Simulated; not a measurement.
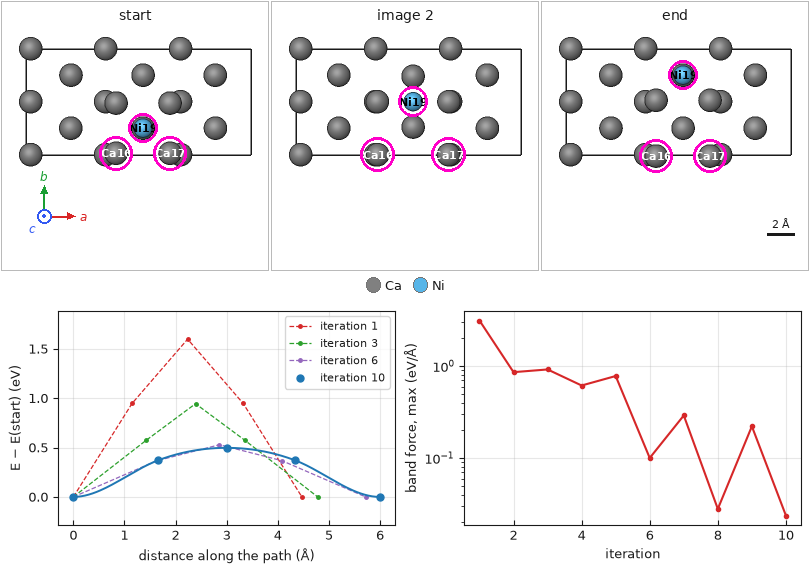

A nudged-elastic-band calculation for Ni on Ca(110) (19 atoms in the cell). Images are numbered from 0 (start) to 4 (end). The plot follows the band through its iterations. Style: spheres-only. Shown: the simulation cell, with the vacuum cut short (origin moved), along the c axis. The atoms that move most are ringed.

These are results of DFT PBEsol, scalar-relativistic, plane waves, PAW, not measurements.

The input:
```yaml
crystal:
  lattice:
    - [16.74, 0.0, 0.0]
    - [0.0, 7.891312, 0.0]
    - [0.0, 0.0, 14.945656]
  atoms:
    - { symbol: Ca, position: [0.0, 0.0, 0.0669091] }
    - { symbol: Ca, position: [0.3333333, 0.0, 0.0669091] }
    - { symbol: Ca, position: [0.6666667, 0.0, 0.0669091] }
    - { symbol: Ca, position: [0.0, 0.5, 0.0669091] }
    - { symbol: Ca, position: [0.3333333, 0.5, 0.0669091] }
    - { symbol: Ca, position: [0.6666667, 0.5, 0.0669091] }
    - { symbol: Ca, position: [0.16667864, 0.25000396, 0.16040809] }
    - { symbol: Ca, position: [0.48762409, 0.25000623, 0.20201576] }
    - { symbol: Ca, position: [0.84587877, 0.25000496, 0.20194639] }
    - { symbol: Ca, position: [0.16667306, 0.75000883, 0.16010346] }
    - { symbol: Ca, position: [0.48845626, 0.75000525, 0.20076417] }
    - { symbol: Ca, position: [0.84493975, 0.75000484, 0.20058387] }
    - { symbol: Ca, position: [0.04651716, -0.01327237, 0.31645838] }
    - { symbol: Ca, position: [0.28649736, -0.01320872, 0.31672399] }
    - { symbol: Ca, position: [0.66677741, 2.936e-05, 0.30597356] }
    - { symbol: Ca, position: [0.04651822, 0.51330084, 0.31646413] }
    - { symbol: Ca, position: [0.28649798, 0.513238, 0.31672058] }
    - { symbol: Ca, position: [0.66677687, 0.49999359, 0.30597411] }
    - { symbol: Ni, position: [0.1665334, 0.75001514, 0.33364759] }
magnetization:
  spin_polarized: true
basis:
  ecutwfc: 420.0
kpoints:
  mp_grid: { grid: [1, 2, 1] }
hamiltonian:
  xc: pbesol
scf:
  occupations: { method: fermi_dirac, width: 0.1 }
  lower_state_search: "off"
neb:
  images: 3
  f_tol: 0.05
  initial_path: idpp
  max_iterations: 80
  spring: { min: 2.0, max: 10.0 }
  constraints: [{ sites: [0, 1, 2, 3, 4, 5] }]
  final_atoms:
    - { symbol: Ca, position: [0.0, 0.0, 0.0669091] }
    - { symbol: Ca, position: [0.3333333, 0.0, 0.0669091] }
    - { symbol: Ca, position: [0.6666667, 0.0, 0.0669091] }
    - { symbol: Ca, position: [0.0, 0.5, 0.0669091] }
    - { symbol: Ca, position: [0.3333333, 0.5, 0.0669091] }
    - { symbol: Ca, position: [0.6666667, 0.5, 0.0669091] }
    - { symbol: Ca, position: [0.16667306, 0.25000881, 0.16010346] }
    - { symbol: Ca, position: [0.48845626, 0.25000523, 0.20076417] }
    - { symbol: Ca, position: [0.84493975, 0.25000482, 0.20058387] }
    - { symbol: Ca, position: [0.16667864, 0.75000394, 0.16040809] }
    - { symbol: Ca, position: [0.48762409, 0.75000621, 0.20201576] }
    - { symbol: Ca, position: [0.84587877, 0.75000494, 0.20194639] }
    - { symbol: Ca, position: [0.04651822, 0.01330082, 0.31646413] }
    - { symbol: Ca, position: [0.28649798, 0.01323798, 0.31672058] }
    - { symbol: Ca, position: [0.66677687, -6.43e-06, 0.30597411] }
    - { symbol: Ca, position: [0.04651716, 0.48672761, 0.31645838] }
    - { symbol: Ca, position: [0.28649736, 0.48679126, 0.31672399] }
    - { symbol: Ca, position: [0.66677741, 0.50002934, 0.30597356] }
    - { symbol: Ni, position: [0.1665334, 1.25001512, 0.33364759] }
  order_check: true
```

Run as
```bash
dft run input.yaml --threads 4 --pin off --max-ram 10240MiB --backend cpu --events-out ev --progress --plain --runs-dir out
```

### Did the band converge, and can the barrier be trusted?

The run is converged, with reservations. The band converged in 10 iterations. The largest component of the band force went from 3.1 to 0.024 eV/Å. The climbing image converged on the top of the path. A check of its curvatures didn't confirm a first-order saddle. The first iteration put the highest image at 1.60 eV. The barrier is about 0.50 eV in both directions, with image 2 at the top; the ends have the same energy.

Limits of the set-up: the k-point mesh may be coarse for a cell with partly filled bands; the periodic images lie only 7.9 Å apart, so the values are limited by the cell's size.

Time and hardware: the PBEsol path search behind this (19 atoms in its input) took 4.1 min of wall time on 4 threads of AMD EPYC 9R45 (Zen 5), with a peak memory of 6.9 GiB. The host was shared with other jobs. The program was a development build.
